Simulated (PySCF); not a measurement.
## Geometry relaxation, with input and output: CF3O (charge −1)

- system: CF3O (trifluoromethoxide anion), charge −1, SMILES [O-]C(F)(F)F
- method: PBE0-D3(BJ)/def2-SVP geometry optimisation, gas phase (PySCF 2.14.0)

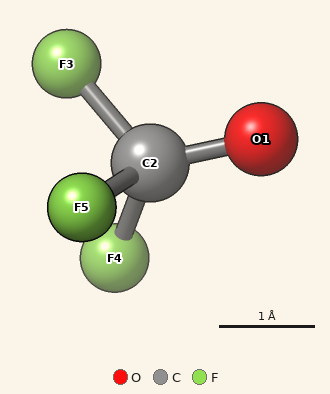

Fig. 1: The structure as given in the input (ball-and-stick view, seen at a tilt; atoms are numbered from 1 in the order of the input).

Results in brief:

| quantity | value |
| --- | --- |
| outcome | converged |
| total energy | −412.212859 hartree |
| point group | C3v |
| hardware | 1 CPU thread, shared host |
| wall time | 13 s |
| peak memory | 0.31 GiB |

Input file:
```
{"job": {"xc": "PBE0", "basis": "def2-SVP", "d3": "d3bj", "grid": 1, "shake": 0.01, "kind": "geom"}, "charge": -1, "multiplicity": 1}
O     -0.049350    -1.107020    -0.823430
C     -0.012640    -0.137230    -0.106990
F     -0.113940     1.167050    -0.695320
F     -0.959900     0.007830     0.916070
F      1.169400     0.035390     0.671770
```

The first line tells a small driver script what to run in PySCF; the rest is the geometry in Å.

Launched with:
```bash
OMP_NUM_THREADS=1 python <driver script> task.json out
```

What the program printed:
```
step   0  E = -412.21145400  max force = 0.022843
step   1  E = -412.21162539  max force = 0.021804
step   2  E = -412.21251557  max force = 0.008778
step   3  E = -412.21278256  max force = 0.004145
step   4  E = -412.21285202  max force = 0.001093
step   5  E = -412.21285796  max force = 0.000533
step   6  E = -412.21285916  max force = 0.000217
optimisation converged
```

Trajectory as extended XYZ (Å, eV, eV/Å), 7 frames, from step=0 to step=6:
```
5
Properties=species:S:1:pos:R:3:forces:R:3 step=0 energy=-11216.84500
O    -0.0493   -1.1070   -0.8234   -0.3197  -0.2576  -0.4278
C    -0.0126   -0.1372   -0.1070    0.6502   1.1746   0.8925
F    -0.1139    1.1670   -0.6953    0.0647  -0.4500  -0.2842
F    -0.9599    0.0078    0.9161   -0.6254  -0.3840   0.0449
F     1.1694    0.0354    0.6718    0.2302  -0.0830  -0.2253
5
Properties=species:S:1:pos:R:3:forces:R:3 step=1 energy=-11216.84966
O    -0.2608   -0.6544   -1.1566   -0.1683  -0.0825  -0.8383
C    -0.0198   -0.0502   -0.1388   -0.0496  -1.1212   0.7492
F     0.0576    1.3236   -0.1830   -0.0273   0.7218   0.0084
F    -0.9530   -0.2675    0.9354    0.2632   0.3022  -0.0814
F     1.2059   -0.3896    0.5002   -0.0180   0.1797   0.1621
5
Properties=species:S:1:pos:R:3:forces:R:3 step=2 energy=-11216.87388
O    -0.2600   -0.6514   -1.1806    0.0856  -0.0598   0.1201
C    -0.0183   -0.0728   -0.1391   -0.1611  -0.2152   0.3562
F     0.0509    1.3199   -0.1798    0.0713   0.4514  -0.1043
F    -0.9477   -0.2498    0.9374    0.1691  -0.1137  -0.2329
F     1.2050   -0.3838    0.5194   -0.1649  -0.0627  -0.1391
5
Properties=species:S:1:pos:R:3:forces:R:3 step=3 energy=-11216.88115
O    -0.2561   -0.6551   -1.1777    0.0155   0.0890   0.1532
C    -0.0215   -0.0719   -0.1358   -0.0290  -0.2113   0.1465
F     0.0539    1.3354   -0.1857   -0.0076   0.0273  -0.0003
F    -0.9433   -0.2582    0.9363    0.0690   0.0521  -0.2132
F     1.1968   -0.3881    0.5203   -0.0479   0.0429  -0.0862
5
Properties=species:S:1:pos:R:3:forces:R:3 step=4 energy=-11216.88304
O    -0.2562   -0.6555   -1.1728    0.0094  -0.0081  -0.0057
C    -0.0208   -0.0752   -0.1311   -0.0425  -0.0236   0.0042
F     0.0538    1.3375   -0.1845    0.0098  -0.0183   0.0238
F    -0.9457   -0.2570    0.9291    0.0562   0.0231  -0.0377
F     1.1987   -0.3877    0.5165   -0.0330   0.0270   0.0155
5
Properties=species:S:1:pos:R:3:forces:R:3 step=5 energy=-11216.88320
O    -0.2563   -0.6567   -1.1733    0.0010  -0.0034  -0.0205
C    -0.0216   -0.0761   -0.1317   -0.0046   0.0178   0.0274
F     0.0546    1.3372   -0.1827   -0.0067  -0.0044  -0.0166
F    -0.9434   -0.2563    0.9281   -0.0150  -0.0001  -0.0062
F     1.1965   -0.3861    0.5169    0.0252  -0.0099   0.0159
5
Properties=species:S:1:pos:R:3:forces:R:3 step=6 energy=-11216.88323
O    -0.2564   -0.6561   -1.1734    0.0070  -0.0056  -0.0034
C    -0.0215   -0.0760   -0.1314   -0.0112   0.0076   0.0053
F     0.0542    1.3371   -0.1833    0.0011  -0.0040  -0.0035
F    -0.9437   -0.2564    0.9283   -0.0016   0.0017  -0.0094
F     1.1972   -0.3866    0.5171    0.0047   0.0003   0.0110
```

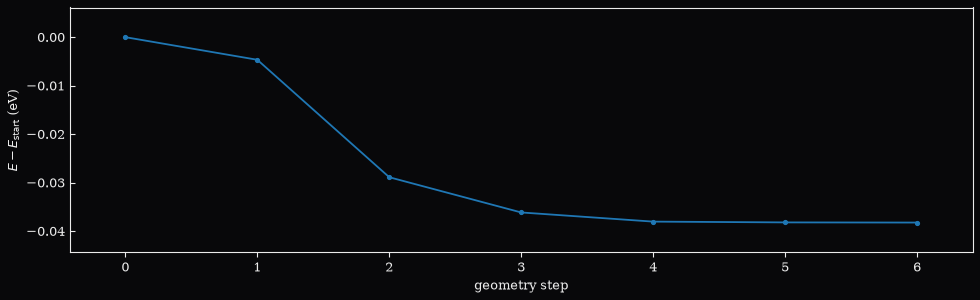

Fig. 2: Progress of the relaxation, step by step (steps are counted from 0).

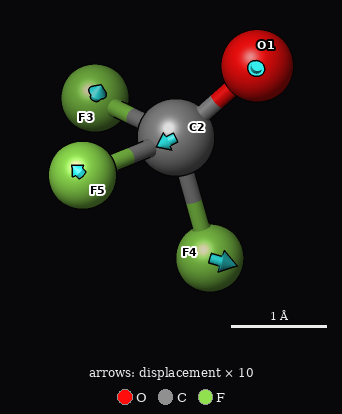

Fig. 3: The starting structure with the displacements as teal arrows, magnified 10 times (ball-and-stick view, seen at a tilt). The two geometries are laid on each other by the best rigid fit. F4 moves most after the best rigid fit: 0.032 Å. By element the largest moves are F 0.032 Å, C 0.024 Å, O 0.019 Å. Distances before and after: C2–F3 1.434 → 1.416 Å, C2–F4 1.402 → 1.416 Å, O1–C2 1.206 → 1.215 Å. Among the angles that change: O1–C2–F4 119.7° → 117.0°. Over 6 geometry steps the energy falls by 0.038 eV. Largest force component: 1.2 eV/Å at the start, 0.011 eV/Å at the end. (Atoms are counted from 1 in the order of the input.)

Hardware: one thread of Intel Xeon Platinum 8259CL. The machine was shared with other jobs.
